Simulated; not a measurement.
System: KAl3Pb2.

```
K Al Pb
1.0
     4.79514    0.00000    0.00000
    -2.39757    4.15271    0.00000
     0.00000    0.00000   27.24653
K Al Pb
3 9 6
Direct
  0.00000 0.00000 0.00000
  0.66667 0.33333 0.33333
  0.33333 0.66667 0.66667
  0.00000 0.00000 0.13647
  0.66667 0.33333 0.46980
  0.33333 0.66667 0.80314
  0.66667 0.33333 0.19686
  0.33333 0.66667 0.53020
  0.00000 0.00000 0.86353
  0.33333 0.66667 0.16667
  0.00000 0.00000 0.50000
  0.66667 0.33333 0.83333
  0.00000 0.00000 0.24059
  0.66667 0.33333 0.57392
  0.33333 0.66667 0.90725
  0.66667 0.33333 0.09275
  0.33333 0.66667 0.42608
  0.00000 0.00000 0.75941
```

Space group R-3m; a cell that goes back to a database of computed crystals (as listed there, or changed since), not necessarily the ambient phase; a generated structure, not necessarily the stable one.

Level of theory: DFT PBE, scalar-relativistic, plane waves, PAW.

### Predict the valence pseudo-density and electron localisation function between the atoms.

Al–Pb (2.84 Å): ρ at the midpoint is about 0.28 e/Å³; the ELF is about 0.50 at the midpoint.
K–Al (3.72 Å): the density is about 0.05 e/Å³ at the midpoint, with its minimum of 0.04 e/Å³ about 1.7 Å from K; the ELF peaks at about 0.70 in the valence shell of Al, 1.1 Å from its nucleus, and drops to about 0.05 between the two atoms.
Bader's partition of the density gives K +0.74, Al +0.01 to +0.27 and Pb −0.64 e.

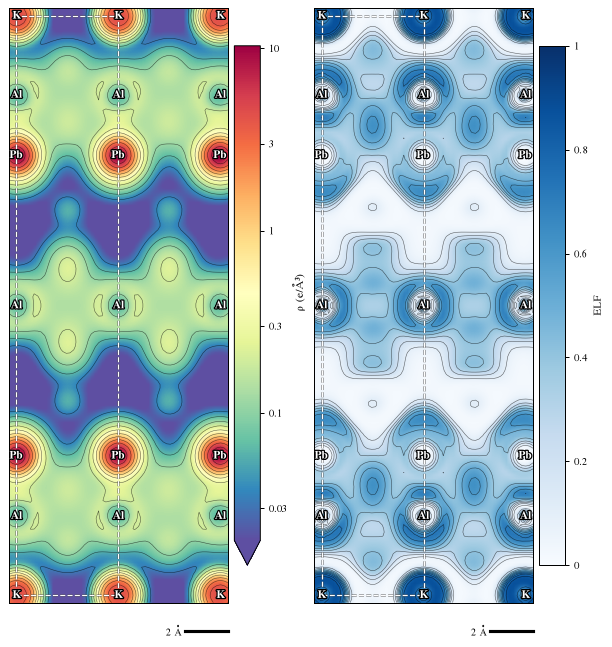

Computed valence pseudo-density and electron localisation function on the (100) plane of the conventional cell, in this order. 

Cost: the PBE single point behind this (6 atoms in its input) took 86 s on one thread of Arm Neoverse V1, with a peak memory of 0.65 GiB. Command: `dft run input.yaml --threads 1 --pin off --max-ram 2560MiB --backend cpu --events-out ev --progress --plain --runs-dir out`. The host was shared, and the program was a development build.
